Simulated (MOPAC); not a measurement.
**[C3H3S2]+ (SMILES c1cs[cH+]s1): levels of theory compared**

We compute a comparison of 3 runs (MNDO, PM6, PM7) of [C3H3S2]+. 

The calculation is run with MOPAC 23.2.5.

5 further runs of the same task are left out: 3 that didn't finish, 2 set aside as unsound or not needed.

**1. The structure to begin with**

The species is [C3H3S2]+ (8 atoms), meant as a singlet with charge +1. As SMILES, `c1cs[cH+]s1`. The shape is that of a GFN2-xTB optimisation.

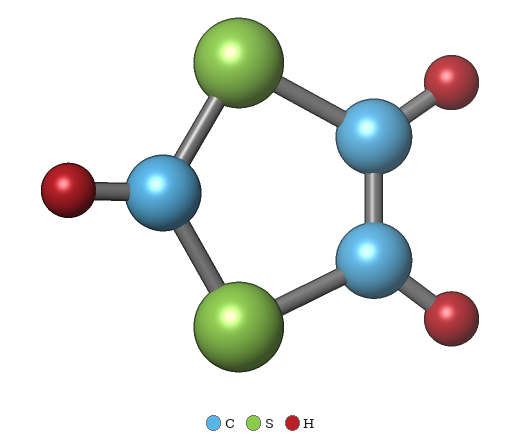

Viewed from a chosen angle; carbon blue, sulfur green, hydrogen red.

**2. Energy and forces at MNDO (run 1)**

File mol.mop:

```
DISP BONDS CHARGE=1 1SCF GRADIENTS MNDO AUX(PRECISION=6) T=10M THREADS=1
gradient of C3H3S2

C      0.196530 1     1.019910 1     0.425460 1
C      1.079790 1     0.008380 1     0.307100 1
S      0.488480 1    -1.447090 1    -0.387380 1
C     -1.067000 1    -0.860280 1    -0.610900 1
S     -1.398000 1     0.714170 1    -0.135000 1
H      0.422220 1     1.987900 1     0.838840 1
H      2.111040 1     0.053980 1     0.612510 1
H     -1.833070 1    -1.476960 1    -1.050620 1
```

Command:

```bash
$ mopac mol.mop
```

mol.out:

```text
MOPAC v23.2.5
MNDO CALCULATION RESULTS
[...]
           Empirical Formula: C3 H3 S2  =     8 atoms
      MOLECULAR POINT GROUP   :   C2v
[...]
     SCF FIELD WAS ACHIEVED
[...]
                              SUM =        213.86250 KCAL/MOL = FINAL HEAT OF FORMATION
          TOTAL ENERGY            =       -874.73977 EV
          ELECTRONIC ENERGY       =      -2704.43628 EV
          CORE-CORE REPULSION     =       1829.69652 EV
          COSMO AREA              =        118.47 SQUARE ANGSTROMS
          COSMO VOLUME            =        109.68 CUBIC ANGSTROMS
          GRADIENT NORM           =        108.07313          =       38.20962 PER ATOM
          IONIZATION POTENTIAL    =         16.061359 EV
          HOMO LUMO ENERGIES (EV) =        -16.061 -7.410
          NO. OF FILLED LEVELS    =         13
          MOLECULAR WEIGHT        =        103.1767         POINT GROUP:  C2v
[...]
                             CARTESIAN COORDINATES
   1    C        0.196530000     1.019910000     0.425460000
   2    C        1.079790000     0.008380000     0.307100000
   3    S        0.488480000    -1.447090000    -0.387380000
   4    C       -1.067000000    -0.860280000    -0.610900000
   5    S       -1.398000000     0.714170000    -0.135000000
   6    H        0.422220000     1.987900000     0.838840000
   7    H        2.111040000     0.053980000     0.612510000
   8    H       -1.833070000    -1.476960000    -1.050620000
           Empirical Formula: C3 H3 S2  =     8 atoms
      MOLECULAR POINT GROUP   :   C2v
[...]
              NET ATOMIC CHARGES AND DIPOLE CONTRIBUTIONS
  ATOM NO.   TYPE          CHARGE      No. of ELECS.   s-Pop       p-Pop
    1          C          -0.217621        4.2176     1.26856     2.94906
    2          C          -0.217581        4.2176     1.26857     2.94902
    3          S           0.637295        5.3627     1.84575     3.51696
    4          C          -0.353993        4.3540     1.35879     2.99520
    5          S           0.637003        5.3630     1.84582     3.51717
    6          H           0.166726        0.8333     0.83327
    7          H           0.166758        0.8332     0.83324
    8          H           0.181413        0.8186     0.81859
 DIPOLE           X         Y         Z       TOTAL
 POINT-CHG.    -0.663    -0.535    -0.386     0.935
 HYBRID         0.554     0.447     0.321     0.780
 SUM           -0.109    -0.088    -0.065     0.155
[...]
 * JOB ENDED NORMALLY *
[...]
```

It took 0.04 s on 1 thread of Arm Neoverse N1, shared host.

**3. Energy and gradient at PM6 (run 2)**

File run.mop:

```
1SCF BONDS CHARGE=1 GRADIENTS DISP PM6 AUX(PRECISION=9) THREADS=1
C3H3S2 charge 1

C 0.196530 1 1.019910 1 0.425460 1
C 1.079790 1 0.008380 1 0.307100 1
S 0.488480 1 -1.447090 1 -0.387380 1
C -1.067000 1 -0.860280 1 -0.610900 1
S -1.398000 1 0.714170 1 -0.135000 1
H 0.422220 1 1.987900 1 0.838840 1
H 2.111040 1 0.053980 1 0.612510 1
H -1.833070 1 -1.476960 1 -1.050620 1
```

Command:

```bash
$ mopac run.mop
```

run.out:

```text
MOPAC v23.2.5
PM6 CALCULATION RESULTS
[...]
           Empirical Formula: C3 H3 S2  =     8 atoms
      MOLECULAR POINT GROUP   :   C2v
[...]
     SCF FIELD WAS ACHIEVED
[...]
                              SUM =        211.66198 KCAL/MOL = FINAL HEAT OF FORMATION
          TOTAL ENERGY            =       -748.42142 EV
          ELECTRONIC ENERGY       =      -2541.72802 EV
          CORE-CORE REPULSION     =       1793.30660 EV
          COSMO AREA              =        118.47 SQUARE ANGSTROMS
          COSMO VOLUME            =        109.68 CUBIC ANGSTROMS
          GRADIENT NORM           =         50.29195          =       17.78089 PER ATOM
          IONIZATION POTENTIAL    =         14.523680 EV
          HOMO LUMO ENERGIES (EV) =        -14.524 -6.634
          NO. OF FILLED LEVELS    =         13
          MOLECULAR WEIGHT        =        103.1767         POINT GROUP:  C2v
[...]
                             CARTESIAN COORDINATES
   1    C        0.196530000     1.019910000     0.425460000
   2    C        1.079790000     0.008380000     0.307100000
   3    S        0.488480000    -1.447090000    -0.387380000
   4    C       -1.067000000    -0.860280000    -0.610900000
   5    S       -1.398000000     0.714170000    -0.135000000
   6    H        0.422220000     1.987900000     0.838840000
   7    H        2.111040000     0.053980000     0.612510000
   8    H       -1.833070000    -1.476960000    -1.050620000
           Empirical Formula: C3 H3 S2  =     8 atoms
      MOLECULAR POINT GROUP   :   C2v
[...]
              NET ATOMIC CHARGES AND DIPOLE CONTRIBUTIONS
  ATOM NO.   TYPE          CHARGE      No. of ELECS.   s-Pop       p-Pop       d-Pop
    1          C          -0.259254        4.2593     1.14125     3.11800
    2          C          -0.259467        4.2595     1.14127     3.11820
    3          S           0.645542        5.3545     1.89173     3.28659     0.17614
    4          C          -0.485441        4.4854     1.18862     3.29682
    5          S           0.645041        5.3550     1.89181     3.28706     0.17609
    6          H           0.230386        0.7696     0.76961
    7          H           0.230419        0.7696     0.76958
    8          H           0.252774        0.7472     0.74723
 DIPOLE           X         Y         Z       TOTAL
 POINT-CHG.    -0.134    -0.109    -0.084     0.192
 HYBRID        -0.018    -0.013    -0.010     0.024
 SUM           -0.151    -0.122    -0.094     0.216
[...]
 * JOB ENDED NORMALLY *
[...]
```

It took 0.04 s on 1 thread of Arm Neoverse N1, shared host.

**4. Energy and forces at PM7 (run 3)**

File c3h3s2.mop:

```
GRADIENTS CHARGE=1 DISP 1SCF BONDS PM7 AUX(PRECISION=6) T=10M THREADS=1
C3H3S2 gradient

C 0.196530 1 1.019910 1 0.425460 1
C 1.079790 1 0.008380 1 0.307100 1
S 0.488480 1 -1.447090 1 -0.387380 1
C -1.067000 1 -0.860280 1 -0.610900 1
S -1.398000 1 0.714170 1 -0.135000 1
H 0.422220 1 1.987900 1 0.838840 1
H 2.111040 1 0.053980 1 0.612510 1
H -1.833070 1 -1.476960 1 -1.050620 1
```

Command:

```bash
$ mopac c3h3s2.mop
```

c3h3s2.out:

```text
MOPAC v23.2.5
PM7 CALCULATION RESULTS
[...]
           Empirical Formula: C3 H3 S2  =     8 atoms
      MOLECULAR POINT GROUP   :   C2v
[...]
     SCF FIELD WAS ACHIEVED
[...]
                              SUM =        206.71022 KCAL/MOL = FINAL HEAT OF FORMATION
          TOTAL ENERGY            =       -754.40229 EV
          ELECTRONIC ENERGY       =      -2518.55712 EV
          CORE-CORE REPULSION     =       1764.15483 EV
          COSMO AREA              =        118.47 SQUARE ANGSTROMS
          COSMO VOLUME            =        109.68 CUBIC ANGSTROMS
          GRADIENT NORM           =         43.42377          =       15.35262 PER ATOM
          IONIZATION POTENTIAL    =         14.335030 EV
          HOMO LUMO ENERGIES (EV) =        -14.335 -6.726
          NO. OF FILLED LEVELS    =         13
          MOLECULAR WEIGHT        =        103.1767         POINT GROUP:  C2v
[...]
                             CARTESIAN COORDINATES
   1    C        0.196530000     1.019910000     0.425460000
   2    C        1.079790000     0.008380000     0.307100000
   3    S        0.488480000    -1.447090000    -0.387380000
   4    C       -1.067000000    -0.860280000    -0.610900000
   5    S       -1.398000000     0.714170000    -0.135000000
   6    H        0.422220000     1.987900000     0.838840000
   7    H        2.111040000     0.053980000     0.612510000
   8    H       -1.833070000    -1.476960000    -1.050620000
           Empirical Formula: C3 H3 S2  =     8 atoms
      MOLECULAR POINT GROUP   :   C2v
[...]
              NET ATOMIC CHARGES AND DIPOLE CONTRIBUTIONS
  ATOM NO.   TYPE          CHARGE      No. of ELECS.   s-Pop       p-Pop       d-Pop
    1          C          -0.307564        4.3076     1.12091     3.18665
    2          C          -0.307700        4.3077     1.12092     3.18678
    3          S           0.754599        5.2454     1.85136     3.23707     0.15697
    4          C          -0.581122        4.5811     1.15981     3.42131
    5          S           0.754144        5.2459     1.85145     3.23751     0.15690
    6          H           0.224134        0.7759     0.77587
    7          H           0.224157        0.7758     0.77584
    8          H           0.239353        0.7606     0.76065
 DIPOLE           X         Y         Z       TOTAL
 POINT-CHG.    -0.374    -0.302    -0.223     0.530
 HYBRID         0.229     0.185     0.133     0.323
 SUM           -0.145    -0.117    -0.090     0.207
[...]
 * JOB ENDED NORMALLY *
[...]
```

Run time: 0.04 s. Hardware: 1 thread of Arm Neoverse N1, shared host.

**5. The series**

```csv
run,level,heat of formation (kcal/mol),HOMO energy (eV),LUMO energy (eV),HOMO–LUMO gap (eV),wall time
1,MNDO,213.86,-16.06,-7.41,8.65,0.04 s
2,PM6,211.66,-14.52,-6.63,7.89,0.04 s
3,PM7,206.71,-14.34,-6.73,7.61,0.04 s
```

**6. Results**

| quantity | value |
| --- | --- |
| run 3: total energy | -27.72377 Eh |
| run 3: HOMO energy | -14.34 eV |
| run 3: LUMO energy | -6.73 eV |
| run 3: HOMO–LUMO gap | 7.61 eV |
| run 3: dispersion energy | -1.16 kJ/mol |
| run 3: heat of formation at this unrelaxed shape | 206.7 kcal/mol |
| run 3: largest force on an atom | 0.958 eV/Å |

In words: The HOMO–LUMO gap runs from 7.61 eV (PM7) to 8.65 eV (MNDO). Force-field and semi-empirical energies have zeros of their own, so their totals don't compare. All runs together took 0.12 s, the longest 0.04 s.
